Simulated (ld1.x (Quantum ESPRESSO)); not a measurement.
# Pseudopotential generation for Er: TM, PBE

Do these settings give a usable potential? It is generated, then checked for transferability, scattering, ghosts and hardness.

The numbers are computed with ld1.x (Quantum ESPRESSO) 7.5 (PBE, scalar-relativistic, spin-unpolarised reference atom).

15 further runs of the same task are left out: 9 that didn't finish, 6 set aside as unsound or not needed.

## 1. The atom and the settings

The settings as typed:

```
element                 : erbium (Er, Z = 68)
type                    : norm-conserving Troullier–Martins (Kleinman–Bylander form)
frozen core             : [Xe]
valence charge          : 14
reference configuration : 4f12 5d0 6s0 6p0 (charge +2)
partial waves           : 6s (bound, empty): rc 3.20 bohr; 6p (bound, empty): rc 1.75 bohr; 5d (bound, empty): rc 3.25 bohr; 4f (bound): rc 1.30 bohr
local potential         : all-electron potential smoothed inside 1.15 bohr (lloc = -1)
core correction         : a·sin(br)/r model core inside 0.60 bohr
```

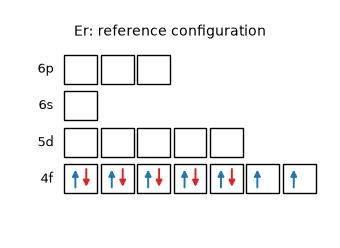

The outer shells as boxes. The arrows follow Hund's rule for the drawing; the calculation itself is spin-unpolarised.

The nodes and maxima of the atom's own shells, from an earlier all-electron run, set the scale for the radii.

All-electron outer shells of the reference configuration (PBE, scalar-relativistic, ld1.x):

| shell | level (eV) | outermost node (bohr) | outermost maximum (bohr) |
| --- | --- | --- | --- |
| 5s | -66.32 | 0.60 | 1.11 |
| 5p | -40.77 | 0.65 | 1.28 |
| 4f | -17.44 | – | 0.51 |
| 6s | -14.88 | 1.50 | 2.98 |
| 5d | -13.48 | 0.73 | 1.88 |
| 6p | -10.30 | 1.80 | 3.69 |

## 2. Generation

Er.in reads:

```
 &input
   title='Er', zed=68., rel=1, dft='PBE', iswitch=3,
   config='[Xe] 4f12 5d0 6s0 6p0',
   nld=4, rlderiv=3.55, eminld=-3.0, emaxld=5.0, deld=0.02
 /
 &inputp
   pseudotype=2, tm=.true., lloc=-1, rcloc=1.15,
   nlcc=.true., rcore=0.60,
   file_pseudopw='Er.UPF', file_wfcaegen='ae.wfc', file_wfcncgen='nc.wfc', file_beta='beta', file_chi='chi'
 /
4
6S  1  0   0.00   0.00  3.20  3.20  0.0
6P  2  1   0.00   0.00  1.75  1.75  0.0
5D  3  2   0.00   0.00  3.25  3.25  0.0
4F  4  3  12.00   0.00  1.30  1.30  0.0
 &test
   configts(1)='4f12 5d0 6s0 6p0'
 /
```

Launch:

```
$ ld1.x < Er.in > Er.out
```

What the program wrote to Er.out (without the banner and most projector matrices):

```text
     Program LD1 v.7.5
     --------------------------- All-electron run ----------------------------

     Er
     scalar relativistic calculation

     atomic number is 68.00
     dft =PBE   lsd =0 sic =0 latt =0  beta=0.20 tr2=1.0E-14
     Exchange-correlation= PBE
                           (   1   4   3   4   0   0   0)
     mesh =1267 r(mesh) = 100.03222 a.u. xmin = -7.00 dx = 0.01250
     1 Ry =  13.60569312 eV, c = 137.03599908

     n l     nl                  e(Ry)          e(Ha)          e(eV)
     1 0     1S 1( 2.00)     -4218.1967     -2109.0983    -57391.4892
     2 0     2S 1( 2.00)      -709.5068      -354.7534     -9653.3323
     2 1     2P 1( 6.00)      -627.5937      -313.7969     -8538.8475
     3 0     3S 1( 2.00)      -159.7814       -79.8907     -2173.9373
     3 1     3P 1( 6.00)      -134.8688       -67.4344     -1834.9834
     4 0     4S 1( 2.00)       -32.3577       -16.1788      -440.2489
     4 1     4P 1( 6.00)       -24.1675       -12.0837      -328.8150
     3 2     3D 1(10.00)      -103.7099       -51.8550     -1411.0457
     5 0     5S 1( 2.00)        -4.8746        -2.4373       -66.3225
     5 1     5P 1( 6.00)        -2.9967        -1.4983       -40.7721
     4 2     4D 1(10.00)       -13.2023        -6.6011      -179.6258
     4 3     4F 1(12.00)        -1.2816        -0.6408       -17.4368
     5 2     5D 1( 0.00)        -0.9906        -0.4953       -13.4784
     6 0     6S 1( 0.00)        -1.0939        -0.5469       -14.8830
     6 1     6P 1( 0.00)        -0.7567        -0.3783       -10.2948

     final scf error:  5.3E-15 reached in  25 iterations

     Etot =  -26171.398004 Ry,  -13085.699002 Ha, -356080.009848 eV

     Ekin =   28378.164432 Ry,   14189.082216 Ha,  386104.596660 eV
     Encl =  -64165.255531 Ry,  -32082.627766 Ha, -873012.775916 eV
     Eh   =   10170.368137 Ry,    5085.184069 Ha,  138374.907821 eV
     Exc  =    -554.675043 Ry,    -277.337521 Ha,   -7546.738412 eV

     normalization and overlap integrals

     s(1S/1S) =  1.000000  <r> =   0.0204  <r2> =    0.0006  r(max) =   0.0128
     s(2S/2S) =  1.000000  <r> =   0.0865  <r2> =    0.0088  r(max) =   0.0728
     s(2P/2P) =  1.000000  <r> =   0.0767  <r2> =    0.0072  r(max) =   0.0596
     s(3S/3S) =  1.000000  <r> =   0.2253  <r2> =    0.0580  r(max) =   0.2081
     s(3P/3P) =  1.000000  <r> =   0.2245  <r2> =    0.0584  r(max) =   0.2030
     s(4S/4S) =  1.000000  <r> =   0.5081  <r2> =    0.2915  r(max) =   0.4750
     s(4P/4P) =  1.000000  <r> =   0.5391  <r2> =    0.3307  r(max) =   0.4931
     s(3D/3D) =  1.000000  <r> =   0.2038  <r2> =    0.0487  r(max) =   0.1662
     s(5S/5S) =  1.000000  <r> =   1.2520  <r2> =    1.7658  r(max) =   1.1113
     s(5P/5P) =  1.000000  <r> =   1.4856  <r2> =    2.5116  r(max) =   1.2751
     s(4D/4D) =  1.000000  <r> =   0.5839  <r2> =    0.3960  r(max) =   0.5120
     s(4F/4F) =  1.000000  <r> =   0.8202  <r2> =    0.9188  r(max) =   0.5120
     s(5D/5D) =  1.000000  <r> =   2.4435  <r2> =    7.0347  r(max) =   1.8785
     s(6S/6S) =  1.000000  <r> =   3.3024  <r2> =   12.1890  r(max) =   2.9832
     s(6P/6P) =  1.000000  <r> =   4.0902  <r2> =   18.7470  r(max) =   3.6895

     ------------------------ End of All-electron run ------------------------

     --------------------- Generating NC pseudopotential ---------------------

      Generating local potential from pseudized AE potential:
      Matching radius rcloc =   1.1500

      Local pseudo, rcloc= 1.139 Estimated cut-off energy=    18.78 Ry

      Computing core charge for nlcc:

       r > 0.60 : true rho core
       r < 0.60 : rho core = a sin(br)/r    a=  92.04  b=   4.08

      Integrated core pseudo-charge :  28.42

      Wfc   6S  rcut= 3.176  Using Troullier-Martins method

      Wfc   6P  rcut= 1.743  Using Troullier-Martins method

      Wfc   5D  rcut= 3.256  Using Troullier-Martins method

      Wfc   4F  rcut= 1.291  Using Troullier-Martins method

     ------------------- End of pseudopotential generation -------------------

     [... the all-electron block is printed once more ...]


     Computing logarithmic derivative in   3.53164

       Warning: n=2, l=1 expected 0 nodes, found 3
       Setting wfc to zero for this iteration
       (This warning will only be printed once per wavefunction)

     Computing logarithmic derivative in   3.53164
     Computing the partial wave expansion
     R is outside the sphere for l=    0 j= 0.00
     R is outside the sphere for l=    1 j= 0.00
     R is outside the sphere for l=    2 j= 0.00
     R is outside the sphere for l=    3 j= 0.00

     ---------------------- Testing the pseudopotential ----------------------

     Er
     scalar relativistic calculation

     atomic number is 68.00   valence charge is 14.00
     dft =PBE   lsd =0 sic =0 latt =0  beta=0.20 tr2=1.0E-14
     mesh =1267 r(mesh) = 100.03222 xmin = -7.00 dx = 0.01250

     n l     nl             e AE (Ry)        e PS (Ry)    De AE-PS (Ry)
     4 3     4F   1(12.00)       -1.28158       -1.28158       -0.00001
     3 2     5D   1( 0.00)       -0.99065       -0.99065        0.00000
     1 0     6S   1( 0.00)       -1.09388       -1.09388        0.00000
     2 1     6P   1( 0.00)       -0.75666       -0.75666        0.00000

     eps = 1.8E-16  iter =  9

     Etot =  -26171.398004 Ry,  -13085.699002 Ha, -356080.009848 eV
     Etotps =  -248.553140 Ry,    -124.276570 Ha,   -3381.737745 eV

     Ekin =     388.332950 Ry,     194.166475 Ha,    5283.538949 eV
     Encl =    -510.536188 Ry,    -255.268094 Ha,   -6946.198700 eV
     Ehrt =     155.118688 Ry,      77.559344 Ha,    2110.497260 eV
     Ecxc =    -120.769598 Ry,     -60.384799 Ha,   -1643.154091 eV
     (Ecc =     -80.682551 Ry,     -40.341276 Ha,   -1097.742034 eV)
     Epseu=    -160.698991 Ry,     -80.349496 Ha,   -2186.421163 eV

     ---------------------- End of pseudopotential test ----------------------
```

It took 4.3 s on 1 thread of Intel Xeon 6975P-C, shared host. This counts the later configuration tests of the new file too.

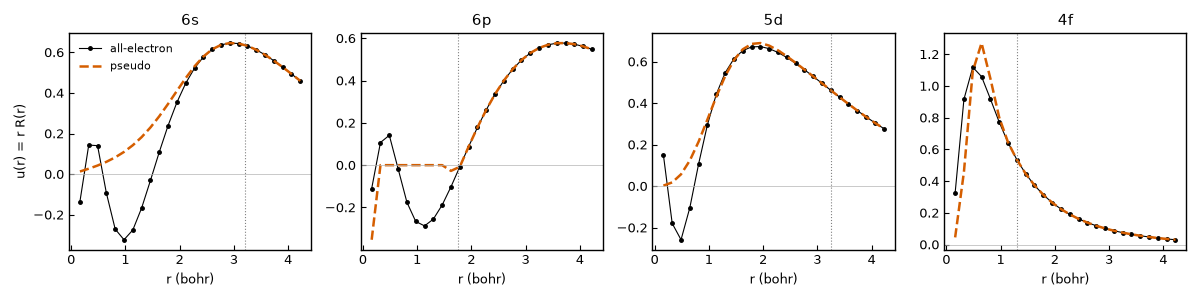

All-electron and pseudo partial waves (6s, 6p, 5d, 4f), with the matching radii dotted. The curves join 26 sampled radii, too few to resolve the innermost nodes.

(Continued in part 2 of 2.)
